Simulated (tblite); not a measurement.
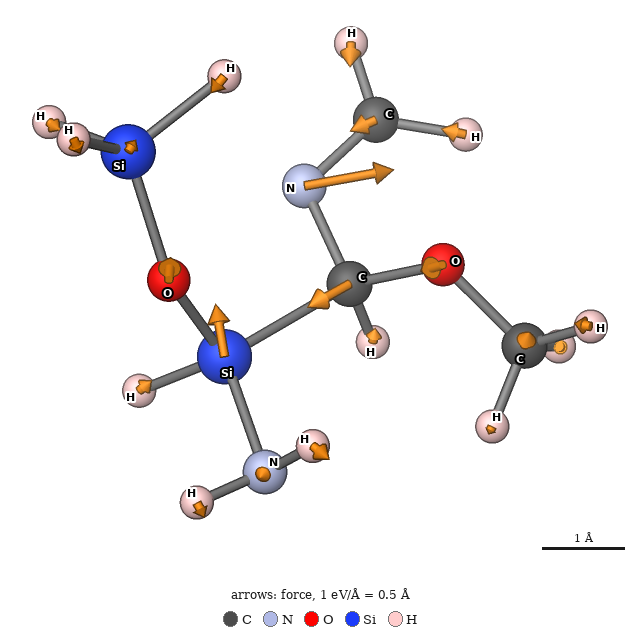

Starting geometry of C$_{3}$H$_{12}$N$_{2}$O$_{2}$Si$_{2}$ with the computed forces as orange arrows. A ball-and-stick model, seen at a tilt.

Theory: GFN2-xTB geometry optimisation, gas phase (tblite). 

> What follows when this structure is relaxed?

It isn't relaxed: the largest force vector, on an N atom, is 2.26 eV/Å. The final displacements have little in common with the starting forces (cosine between the two patterns 0.22). The energy falls by 20.4 kcal/mol in 208 geometry steps. The largest move after the best rigid fit is that of an H atom, 1.65 Å. By element the largest moves are H 1.65 Å, N 0.77 Å, O 0.69 Å, C 0.65 Å, Si 0.53 Å. Some distances before and after: C–Si 1.990 → 1.924 Å, C–N 1.464 → 1.406 Å, O–Si 1.671 → 1.620 Å, C–O 1.456 → 1.418 Å. Among the angles between lasting bonds that change: Si–O–Si 136.7° → 157.3°, Si–N–H 106.4° → 119.2°, N–Si–O 102.7° → 115.3°. Among other motions, groups turn about C–N by about 65°, C–O by about 65°, O–Si by about 60°. Cost: 3.8 s on 1 thread of Arm Neoverse N1 (shared host).
